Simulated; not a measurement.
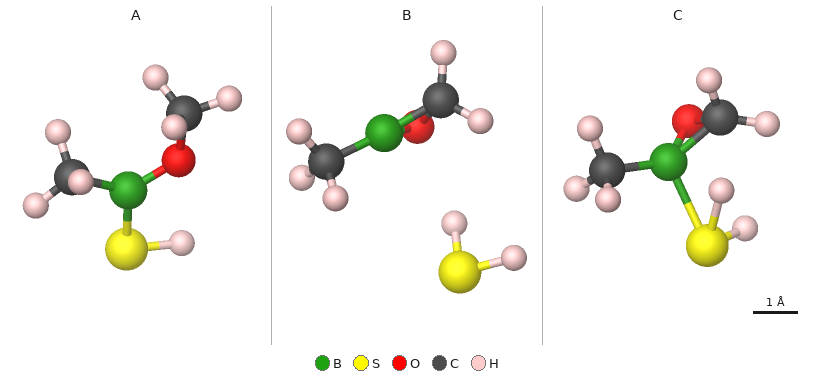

Three geometries of C2H7BOS: a saddle point and the two minima that it joins, in shuffled order. Style: ball-and-stick. Shown at a tilt. Sticks join atoms that are closer than about 1.2 times the sum of their covalent radii (a little more with hydrogen).

Stationary points at PBE0-D4/def2-TZVP, single-point energies with CCSD(T)/CBS, r2SCAN-D4, B3LYP-D4, CAM-B3LYP-D4, r2SCAN0-D4, wB97X-V (def2-TZVPP where no basis is named). The energies are electronic, without zero-point or thermal terms, and both ends are the minima reached downhill from the saddle, with any fragments still in contact. CCSD(T)/CBS stands for a frozen-core estimate: MP2 correlation extrapolated from def2-TZVPP and def2-QZVPP, CCSD(T) minus MP2 from the smaller set.

Identify the saddle point and describe the reaction.

Frame C is the saddle point. Counted by bonded pieces, A holds C₂H₇BOS and B holds C₂H₅BO + H₂S. From A over the saddle to B, bonds form: B–C (2.42 → 1.61 → 1.51 Å), H–S (4.44 → 1.54 → 1.34 Å). Bonds break: B–S (1.82 → 2.13 → 3.67 Å), C–H (1.09 → 1.70 → 4.01 Å). The saddle has one imaginary mode, 874i cm⁻¹. With CCSD(T)/CBS the barrier is 72.6 kcal/mol from A and 21.9 kcal/mol from B, and B lies 50.7 kcal/mol above A. By Pauling bond orders of the changing bonds the saddle lies closer to B, the higher end, as Hammond's postulate suggests.

```tsv
level	barrier from A (kcal/mol)	barrier from B (kcal/mol)	B less A (kcal/mol)
CCSD(T)/CBS	72.6	21.9	50.7
r2SCAN-D4	66.1	15.4	50.7
B3LYP-D4	72.3	22.2	50.1
CAM-B3LYP-D4	75.0	24.0	51.0
r2SCAN0-D4	70.0	17.4	52.6
wB97X-V	72.8	22.3	50.4
```

Against CCSD(T)/CBS, wB97X-V comes closest on the barrier from A (+0.2 kcal/mol) and r2SCAN-D4 misses most (−6.5 kcal/mol).

Wall time of the runs with 12 atoms in the input, where recorded: B3LYP-D4/def2-TZVPP (3 runs), 1.4 to 1.6 s each; CAM-B3LYP-D4/def2-TZVPP (3 runs), 1.7 to 1.9 s each; r2SCAN-D4/def2-TZVPP (3 runs), 2.3 to 2.7 s each; r2SCAN0-D4/def2-TZVPP (3 runs), 2.4 to 2.9 s each; wB97X-V/def2-TZVPP (3 runs), 3.9 to 4.2 s each; PBE0-D4/def2-TZVP vibrational analysis (3 runs), 87 to 93 s each. They ran on 8 threads of Arm Neoverse V1. Each time covers all that its run computed. The hosts were shared, so the times are rough. The program was a development build.
